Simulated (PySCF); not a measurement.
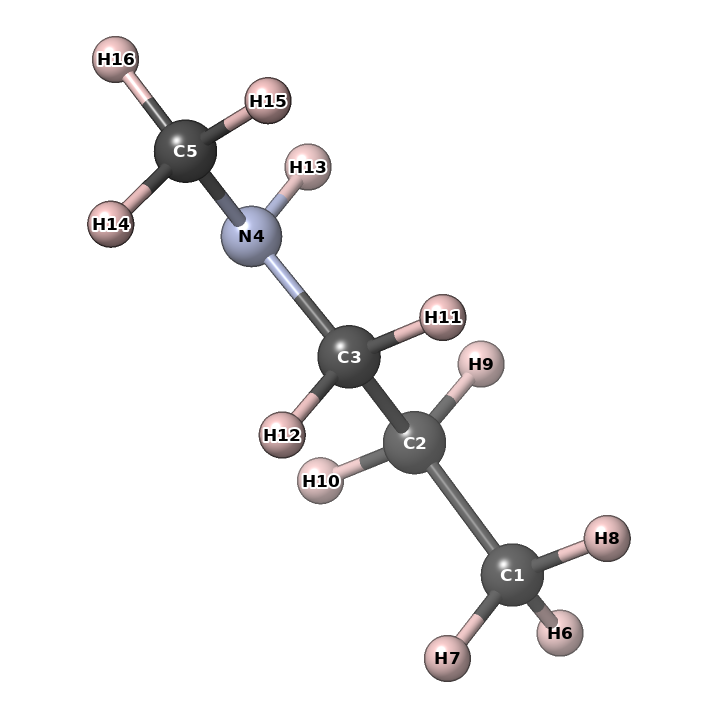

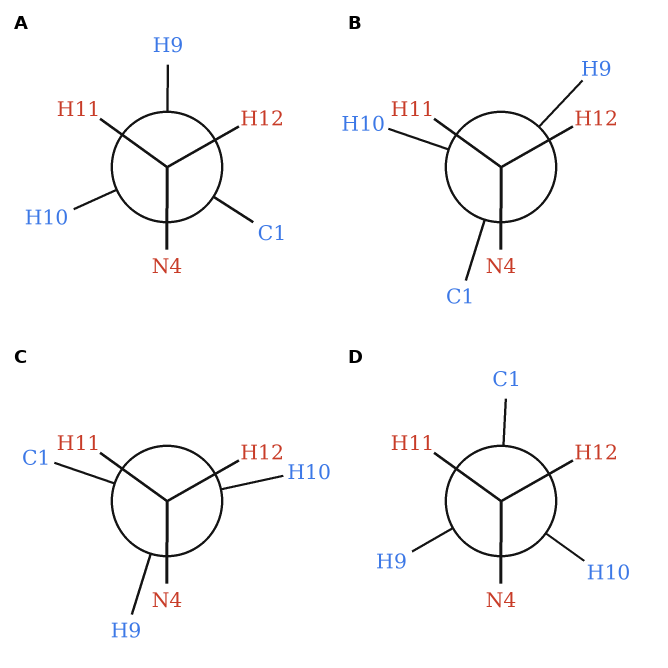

Distant atoms are faded towards the background colour. Bonds that would overlap in a projection are set slightly apart. The computed structure is the end point of a PBE0-D3(BJ)/def2-SVP optimisation. No frequency run is at hand to confirm it as a minimum.

### Which Newman projection shows the view along C3–C2, with C3 in front?

D. The torsion angle N4–C3–C2–C1 is −177°, antiperiplanar (anti).

The PBE0-D3(BJ)/def2-SVP geometry optimisation behind this (16 atoms in its input) took 31 s of wall time on one thread of Intel Xeon at 2.3 GHz, with a peak memory of 0.54 GiB. The host was shared with other jobs, which can slow a run.
